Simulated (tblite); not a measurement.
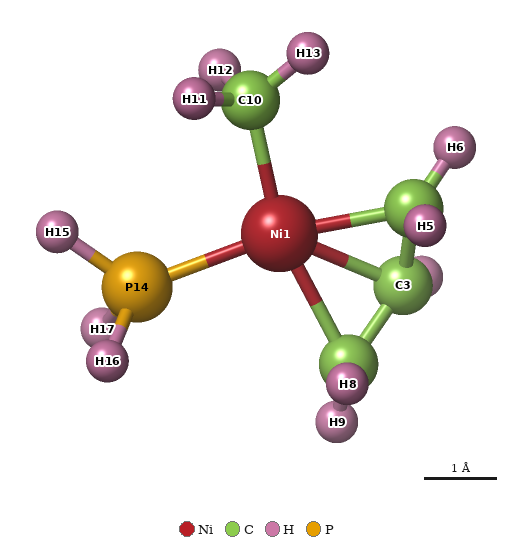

Fig. 1: The input geometry (ball-and-stick view, seen at a tilt; atoms are numbered from 1 in the order of the input). Sticks mark near contacts.

**Geometry relaxation, with input and output: C$_{4}$H$_{11}$NiP**

The run: geometry relaxation of C$_{4}$H$_{11}$NiP (Ni(allyl)Me(PH3)), SMILES [CH3][Ni+]12(<-[PH3])<-[CH2]=[CH]->1[CH2-]->2. Method and program: GFN2-xTB geometry optimisation, gas phase (tblite 0.8.0).

The input
```
{"job": {"xc": "GFN2-xTB", "basis": "xTB", "kind": "relax"}, "charge": 0, "multiplicity": 1}
Ni     0.068700     0.000900    -0.083900
C      1.224500    -0.210900     1.436000
C     -0.087400    -0.491300     1.872100
C     -1.096300     0.445400     1.609300
H      1.590400     0.812000     1.547900
H      1.986500    -0.964800     1.627600
H     -0.358900    -1.489000     2.188500
H     -0.835600     1.505000     1.579100
H     -2.116400     0.219300     1.893400
C      1.545000    -0.439800    -1.303300
H      1.574100     0.305100    -2.116700
H      1.266100    -1.409200    -1.754700
H      2.557600    -0.532600    -0.901200
P     -1.432900     0.442200    -1.540100
H     -1.217000     0.385100    -2.902000
H     -2.044700     1.690300    -1.574200
H     -2.630700    -0.255900    -1.587600
```

The first line tells a small driver script what to run in tblite; the rest is the geometry in Å.

Machine: 1 CPU thread, shared host.

Command:
```bash
OMP_NUM_THREADS=1 python <driver script> task.json out
```

Output
```
step      E/eV     max force
  0    -583.17528    0.928
  1    -583.18469    0.355
  2    -583.18666    0.086
  3    -583.18730    0.060
  4    -583.18767    0.045
  5    -583.18782    0.029
  6    -583.18792    0.028
  7    -583.18798    0.023
  8    -583.18803    0.016
  9    -583.18806    0.009
 10    -583.18807    0.008
 11    -583.18808    0.008
 12    -583.18809    0.009
 13    -583.18811    0.009
 14    -583.18812    0.006
 15    -583.18812    0.007
 16    -583.18813    0.007
 17    -583.18813    0.005
 18    -583.18814    0.004
 19    -583.18814    0.005
 20    -583.18814    0.006
 21    -583.18815    0.006
 22    -583.18815    0.007
 23    -583.18816    0.007
 24    -583.18817    0.009
 25    -583.18818    0.010
 26    -583.18819    0.009
 27    -583.18820    0.011
 28    -583.18821    0.008
 29    -583.18823    0.009
 30    -583.18824    0.010
 31    -583.18825    0.010
 32    -583.18827    0.010
 33    -583.18829    0.014
 34    -583.18832    0.017
 35    -583.18836    0.020
 36    -583.18840    0.018
 37    -583.18843    0.014
 38    -583.18847    0.015
 39    -583.18851    0.019
 40    -583.18855    0.018
 41    -583.18858    0.012
 42    -583.18860    0.011
 43    -583.18862    0.009
 44    -583.18863    0.009
 45    -583.18864    0.008
 46    -583.18864    0.012
 47    -583.18865    0.008
 48    -583.18866    0.007
 49    -583.18867    0.006
 50    -583.18868    0.006
 51    -583.18869    0.006
 52    -583.18869    0.006
 53    -583.18870    0.005
 54    -583.18870    0.005
 55    -583.18870    0.004
 56    -583.18871    0.005
 57    -583.18871    0.005
 58    -583.18871    0.004
 59    -583.18872    0.004
 60    -583.18872    0.004
 61    -583.18872    0.005
 62    -583.18872    0.006
 63    -583.18873    0.006
 64    -583.18873    0.004
 65    -583.18873    0.002
```

Trajectory as extended XYZ (Å, eV, eV/Å), 12 frames, from step=0 to step=65
```
17
Properties=species:S:1:pos:R:3:forces:R:3 step=0 energy=-583.17528
Ni    0.0687    0.0009   -0.0839   -0.2170   0.0640  -0.0320
C     1.2245   -0.2109    1.4360    0.4030  -0.2390   0.1770
C    -0.0874   -0.4913    1.8721   -0.6610   0.6100  -0.2300
C    -1.0963    0.4454    1.6093    0.4420  -0.4900   0.1500
H     1.5904    0.8120    1.5479    0.0170   0.0900  -0.0370
H     1.9865   -0.9648    1.6276   -0.0340   0.0910  -0.0550
H    -0.3589   -1.4890    2.1885   -0.0110  -0.1630   0.0620
H    -0.8356    1.5050    1.5791   -0.0290   0.0190  -0.0020
H    -2.1164    0.2193    1.8934   -0.0270   0.0520  -0.0180
C     1.5450   -0.4398   -1.3033    0.0550   0.0040  -0.1250
H     1.5741    0.3051   -2.1167    0.0140  -0.0590   0.0820
H     1.2661   -1.4092   -1.7547    0.0280   0.0450   0.0340
H     2.5576   -0.5326   -0.9012   -0.0070  -0.0140  -0.0440
P    -1.4329    0.4422   -1.5401   -0.0730   0.0730   0.1730
H    -1.2170    0.3851   -2.9020    0.0110  -0.0030  -0.1180
H    -2.0447    1.6903   -1.5742    0.0590  -0.0750  -0.0080
H    -2.6307   -0.2559   -1.5876    0.0300  -0.0060  -0.0080
17
Properties=species:S:1:pos:R:3:forces:R:3 step=5 energy=-583.18782
Ni    0.0592    0.0042   -0.0842    0.0130   0.0010   0.0190
C     1.2306   -0.2141    1.4450    0.0120  -0.0070  -0.0020
C    -0.0954   -0.4864    1.8656   -0.0010   0.0060   0.0220
C    -1.0932    0.4407    1.6171    0.0020  -0.0140  -0.0020
H     1.5926    0.8144    1.5449    0.0070  -0.0070  -0.0110
H     1.9907   -0.9656    1.6271    0.0040   0.0110   0.0030
H    -0.3592   -1.4902    2.1890   -0.0050  -0.0180  -0.0040
H    -0.8383    1.5024    1.5773   -0.0040   0.0150  -0.0030
H    -2.1177    0.2230    1.8915   -0.0270   0.0090   0.0050
C     1.5471   -0.4400   -1.3064   -0.0050   0.0050   0.0080
H     1.5759    0.3042   -2.1147    0.0100   0.0050  -0.0060
H     1.2678   -1.4082   -1.7537    0.0030  -0.0050  -0.0040
H     2.5586   -0.5339   -0.9051    0.0120  -0.0070  -0.0150
P    -1.4361    0.4444   -1.5361   -0.0020  -0.0050  -0.0110
H    -1.2172    0.3853   -2.9041   -0.0040   0.0020   0.0110
H    -2.0426    1.6888   -1.5751   -0.0060   0.0170  -0.0080
H    -2.6298   -0.2570   -1.5881   -0.0090  -0.0090  -0.0040
17
Properties=species:S:1:pos:R:3:forces:R:3 step=11 energy=-583.18808
Ni    0.0601    0.0048   -0.0822   -0.0020   0.0000  -0.0040
C     1.2305   -0.2148    1.4461    0.0030   0.0000   0.0020
C    -0.0958   -0.4865    1.8686    0.0000   0.0010  -0.0070
C    -1.0941    0.4400    1.6185    0.0040  -0.0030   0.0020
H     1.5941    0.8135    1.5425   -0.0030   0.0000  -0.0010
H     1.9924   -0.9645    1.6283   -0.0050   0.0000   0.0040
H    -0.3596   -1.4919    2.1884   -0.0010   0.0020   0.0040
H    -0.8399    1.5023    1.5769    0.0010   0.0030   0.0010
H    -2.1203    0.2251    1.8916   -0.0030  -0.0030   0.0020
C     1.5480   -0.4397   -1.3063    0.0030   0.0000   0.0010
H     1.5778    0.3046   -2.1147    0.0010   0.0040  -0.0010
H     1.2683   -1.4076   -1.7541   -0.0030   0.0000  -0.0040
H     2.5609   -0.5357   -0.9086    0.0070  -0.0040  -0.0020
P    -1.4376    0.4448   -1.5355    0.0020  -0.0010  -0.0030
H    -1.2178    0.3854   -2.9031    0.0000  -0.0010   0.0070
H    -2.0432    1.6904   -1.5770   -0.0050   0.0000  -0.0030
H    -2.6310   -0.2582   -1.5891    0.0000   0.0030   0.0000
17
Properties=species:S:1:pos:R:3:forces:R:3 step=17 energy=-583.18813
Ni    0.0609    0.0045   -0.0827    0.0000   0.0010  -0.0010
C     1.2305   -0.2150    1.4461   -0.0020  -0.0010   0.0020
C    -0.0960   -0.4865    1.8682   -0.0010   0.0010   0.0020
C    -1.0944    0.4401    1.6192    0.0010   0.0000   0.0000
H     1.5935    0.8137    1.5413   -0.0010  -0.0020   0.0010
H     1.9915   -0.9648    1.6308    0.0010   0.0010  -0.0010
H    -0.3598   -1.4915    2.1897    0.0000   0.0030   0.0000
H    -0.8401    1.5025    1.5774   -0.0020  -0.0030   0.0000
H    -2.1206    0.2246    1.8925    0.0040   0.0010   0.0000
C     1.5498   -0.4398   -1.3068   -0.0020   0.0000  -0.0010
H     1.5791    0.3057   -2.1143    0.0030   0.0010   0.0020
H     1.2676   -1.4066   -1.7557    0.0010   0.0020  -0.0030
H     2.5634   -0.5378   -0.9109   -0.0040  -0.0020  -0.0010
P    -1.4381    0.4454   -1.5349    0.0000   0.0010   0.0000
H    -1.2176    0.3848   -2.9019    0.0020  -0.0010  -0.0030
H    -2.0451    1.6904   -1.5787    0.0000  -0.0010   0.0010
H    -2.6314   -0.2576   -1.5892    0.0010  -0.0010   0.0020
17
Properties=species:S:1:pos:R:3:forces:R:3 step=23 energy=-583.18816
Ni    0.0609    0.0046   -0.0830    0.0020  -0.0020   0.0050
C     1.2302   -0.2152    1.4468    0.0000   0.0010  -0.0040
C    -0.0961   -0.4861    1.8691   -0.0010  -0.0020  -0.0010
C    -1.0944    0.4400    1.6193   -0.0040   0.0030   0.0000
H     1.5928    0.8134    1.5410    0.0030   0.0050   0.0000
H     1.9915   -0.9645    1.6319    0.0030  -0.0030   0.0000
H    -0.3601   -1.4906    2.1912    0.0000  -0.0030   0.0010
H    -0.8409    1.5025    1.5775    0.0010   0.0010  -0.0010
H    -2.1202    0.2243    1.8934   -0.0020   0.0000  -0.0010
C     1.5497   -0.4399   -1.3076    0.0020  -0.0010  -0.0020
H     1.5814    0.3079   -2.1130   -0.0010   0.0000   0.0010
H     1.2669   -1.4052   -1.7595   -0.0040   0.0040  -0.0040
H     2.5631   -0.5410   -0.9120   -0.0020  -0.0010   0.0050
P    -1.4378    0.4458   -1.5355    0.0000   0.0000   0.0050
H    -1.2168    0.3836   -2.9024   -0.0030   0.0000  -0.0010
H    -2.0462    1.6902   -1.5794    0.0030  -0.0020  -0.0020
H    -2.6309   -0.2579   -1.5876    0.0020  -0.0020  -0.0020
17
Properties=species:S:1:pos:R:3:forces:R:3 step=29 energy=-583.18823
Ni    0.0619    0.0040   -0.0823   -0.0050   0.0000  -0.0070
C     1.2300   -0.2150    1.4475    0.0030   0.0000   0.0020
C    -0.0965   -0.4856    1.8704    0.0040   0.0030   0.0010
C    -1.0951    0.4404    1.6203    0.0040  -0.0040  -0.0030
H     1.5925    0.8142    1.5406   -0.0010  -0.0030  -0.0010
H     1.9919   -0.9638    1.6337   -0.0050   0.0020   0.0000
H    -0.3605   -1.4895    2.1950    0.0030   0.0000  -0.0040
H    -0.8423    1.5028    1.5767    0.0030   0.0020   0.0000
H    -2.1206    0.2242    1.8947   -0.0020   0.0010  -0.0020
C     1.5494   -0.4403   -1.3098   -0.0040   0.0030   0.0050
H     1.5869    0.3147   -2.1081    0.0020   0.0050   0.0050
H     1.2623   -1.3990   -1.7724   -0.0030   0.0000   0.0030
H     2.5606   -0.5506   -0.9112    0.0020  -0.0030  -0.0030
P    -1.4361    0.4458   -1.5351   -0.0010  -0.0050  -0.0050
H    -1.2173    0.3808   -2.9026    0.0010  -0.0010   0.0060
H    -2.0463    1.6891   -1.5827    0.0010   0.0010   0.0030
H    -2.6278   -0.2602   -1.5847   -0.0020  -0.0010  -0.0020
17
Properties=species:S:1:pos:R:3:forces:R:3 step=35 energy=-583.18836
Ni    0.0609    0.0022   -0.0823    0.0100   0.0010   0.0170
C     1.2302   -0.2136    1.4483   -0.0040  -0.0010   0.0020
C    -0.0957   -0.4833    1.8728   -0.0060  -0.0060  -0.0110
C    -1.0952    0.4410    1.6198    0.0010   0.0050   0.0020
H     1.5926    0.8157    1.5389    0.0040   0.0000  -0.0020
H     1.9907   -0.9628    1.6373    0.0070   0.0040  -0.0040
H    -0.3580   -1.4872    2.1987   -0.0040   0.0020  -0.0010
H    -0.8416    1.5035    1.5750   -0.0040  -0.0030  -0.0010
H    -2.1212    0.2255    1.8945    0.0100   0.0020  -0.0030
C     1.5476   -0.4394   -1.3107    0.0060  -0.0020   0.0000
H     1.5999    0.3330   -2.0918   -0.0040  -0.0060   0.0040
H     1.2488   -1.3841   -1.7947   -0.0020   0.0100  -0.0010
H     2.5558   -0.5737   -0.9117   -0.0010  -0.0010   0.0040
P    -1.4353    0.4423   -1.5348   -0.0030  -0.0010   0.0030
H    -1.2171    0.3734   -2.9012    0.0050  -0.0030  -0.0130
H    -2.0442    1.6861   -1.5864   -0.0060  -0.0060   0.0050
H    -2.6252   -0.2665   -1.5816   -0.0110   0.0060  -0.0040
17
Properties=species:S:1:pos:R:3:forces:R:3 step=41 energy=-583.18858
Ni    0.0621    0.0005   -0.0794   -0.0070   0.0010  -0.0080
C     1.2312   -0.2120    1.4504    0.0020  -0.0010  -0.0090
C    -0.0950   -0.4814    1.8737    0.0030   0.0040   0.0110
C    -1.0940    0.4429    1.6190   -0.0030   0.0040  -0.0020
H     1.5942    0.8174    1.5361    0.0000   0.0060   0.0060
H     1.9923   -0.9598    1.6407    0.0090  -0.0060   0.0010
H    -0.3570   -1.4843    2.2026   -0.0060  -0.0020  -0.0020
H    -0.8411    1.5053    1.5720    0.0030   0.0020   0.0010
H    -2.1200    0.2283    1.8928   -0.0010  -0.0020   0.0020
C     1.5462   -0.4383   -1.3096    0.0020  -0.0030  -0.0060
H     1.6179    0.3582   -2.0647    0.0040   0.0000   0.0050
H     1.2276   -1.3583   -1.8271    0.0060  -0.0010   0.0010
H     2.5491   -0.6088   -0.9111   -0.0050   0.0000   0.0000
P    -1.4352    0.4346   -1.5351   -0.0030   0.0010   0.0060
H    -1.2144    0.3610   -2.9016   -0.0040   0.0010   0.0040
H    -2.0442    1.6784   -1.5887    0.0000  -0.0060  -0.0030
H    -2.6269   -0.2719   -1.5800    0.0000   0.0030  -0.0070
17
Properties=species:S:1:pos:R:3:forces:R:3 step=47 energy=-583.18865
Ni    0.0617   -0.0007   -0.0786    0.0010  -0.0020  -0.0070
C     1.2321   -0.2114    1.4504    0.0020   0.0020   0.0060
C    -0.0941   -0.4795    1.8757    0.0010   0.0000  -0.0030
C    -1.0931    0.4444    1.6193    0.0030  -0.0020   0.0010
H     1.5945    0.8184    1.5362    0.0000  -0.0010   0.0000
H     1.9943   -0.9585    1.6423   -0.0050   0.0010  -0.0030
H    -0.3579   -1.4819    2.2049    0.0020  -0.0020   0.0010
H    -0.8406    1.5067    1.5708    0.0020   0.0050   0.0010
H    -2.1190    0.2291    1.8930   -0.0030   0.0020   0.0030
C     1.5455   -0.4385   -1.3106   -0.0040   0.0010   0.0070
H     1.6296    0.3720   -2.0494    0.0020  -0.0040  -0.0010
H     1.2192   -1.3451   -1.8460    0.0050   0.0010  -0.0050
H     2.5442   -0.6280   -0.9107    0.0020   0.0000   0.0020
P    -1.4359    0.4308   -1.5342   -0.0030  -0.0020  -0.0060
H    -1.2144    0.3550   -2.9006    0.0000   0.0010   0.0030
H    -2.0450    1.6739   -1.5915   -0.0020   0.0050   0.0010
H    -2.6279   -0.2747   -1.5809   -0.0030  -0.0030  -0.0010
17
Properties=species:S:1:pos:R:3:forces:R:3 step=53 energy=-583.18870
Ni    0.0608   -0.0018   -0.0793    0.0000   0.0010   0.0020
C     1.2324   -0.2110    1.4504    0.0000  -0.0010  -0.0010
C    -0.0938   -0.4791    1.8756    0.0010   0.0000  -0.0020
C    -1.0925    0.4453    1.6198    0.0010  -0.0020   0.0020
H     1.5950    0.8188    1.5370    0.0000  -0.0040  -0.0030
H     1.9942   -0.9586    1.6410   -0.0040   0.0020   0.0000
H    -0.3576   -1.4817    2.2048    0.0020   0.0020   0.0000
H    -0.8395    1.5077    1.5714    0.0000  -0.0010   0.0000
H    -2.1182    0.2302    1.8944   -0.0020   0.0030   0.0020
C     1.5457   -0.4391   -1.3099    0.0010   0.0000  -0.0020
H     1.6323    0.3734   -2.0463    0.0010   0.0000   0.0020
H     1.2208   -1.3435   -1.8500    0.0010   0.0000   0.0010
H     2.5436   -0.6307   -0.9086   -0.0010   0.0000   0.0000
P    -1.4384    0.4295   -1.5345    0.0030  -0.0020  -0.0030
H    -1.2148    0.3550   -2.9005   -0.0010   0.0010   0.0000
H    -2.0463    1.6735   -1.5915   -0.0020  -0.0020   0.0010
H    -2.6306   -0.2758   -1.5838    0.0010   0.0010   0.0000
17
Properties=species:S:1:pos:R:3:forces:R:3 step=59 energy=-583.18872
Ni    0.0602   -0.0024   -0.0795    0.0010  -0.0010   0.0000
C     1.2320   -0.2109    1.4496   -0.0010  -0.0010  -0.0010
C    -0.0939   -0.4786    1.8758   -0.0010   0.0000   0.0010
C    -1.0926    0.4458    1.6209   -0.0010   0.0020   0.0000
H     1.5954    0.8185    1.5354   -0.0010   0.0020  -0.0020
H     1.9933   -0.9586    1.6410    0.0020  -0.0030  -0.0010
H    -0.3566   -1.4812    2.2056   -0.0030   0.0010   0.0010
H    -0.8388    1.5079    1.5715    0.0000   0.0000  -0.0010
H    -2.1185    0.2324    1.8965    0.0020  -0.0010   0.0010
C     1.5460   -0.4394   -1.3099    0.0010   0.0000   0.0010
H     1.6364    0.3771   -2.0414    0.0000   0.0000   0.0000
H     1.2203   -1.3401   -1.8554   -0.0010   0.0010   0.0010
H     2.5424   -0.6356   -0.9073    0.0010   0.0000   0.0010
P    -1.4386    0.4280   -1.5354   -0.0010   0.0020   0.0010
H    -1.2153    0.3545   -2.9013    0.0000   0.0010  -0.0020
H    -2.0477    1.6715   -1.5914    0.0010   0.0010   0.0010
H    -2.6310   -0.2769   -1.5846    0.0010  -0.0030   0.0000
17
Properties=species:S:1:pos:R:3:forces:R:3 step=65 energy=-583.18873
Ni    0.0597   -0.0033   -0.0800   -0.0010   0.0010   0.0000
C     1.2316   -0.2117    1.4483    0.0010   0.0000  -0.0010
C    -0.0941   -0.4782    1.8761    0.0010   0.0000   0.0000
C    -1.0924    0.4469    1.6218    0.0010  -0.0010  -0.0010
H     1.5950    0.8179    1.5320    0.0010  -0.0020   0.0010
H     1.9930   -0.9595    1.6397   -0.0010   0.0000   0.0000
H    -0.3579   -1.4802    2.2068    0.0000   0.0010   0.0010
H    -0.8379    1.5087    1.5711    0.0000   0.0000  -0.0010
H    -2.1177    0.2339    1.8995   -0.0010   0.0010  -0.0010
C     1.5468   -0.4393   -1.3090    0.0000   0.0000   0.0000
H     1.6396    0.3801   -2.0369    0.0000   0.0000   0.0000
H     1.2201   -1.3370   -1.8585    0.0000   0.0000   0.0000
H     2.5421   -0.6390   -0.9056    0.0000   0.0000   0.0000
P    -1.4390    0.4270   -1.5362    0.0000   0.0000   0.0000
H    -1.2164    0.3551   -2.9025    0.0010   0.0010   0.0020
H    -2.0490    1.6701   -1.5905   -0.0020   0.0000   0.0000
H    -2.6303   -0.2797   -1.5859    0.0000  -0.0010   0.0000
```

Key numbers

| quantity | value |
| --- | --- |
| outcome | converged |
| total energy | −583.1887 eV |
| peak memory | 0.17 GiB |

Cost: the GFN2-xTB geometry optimisation behind this (17 atoms in its input) took 0.34 s (wall time) on one thread of Arm Neoverse V2. The machine was shared, so the time is rough.
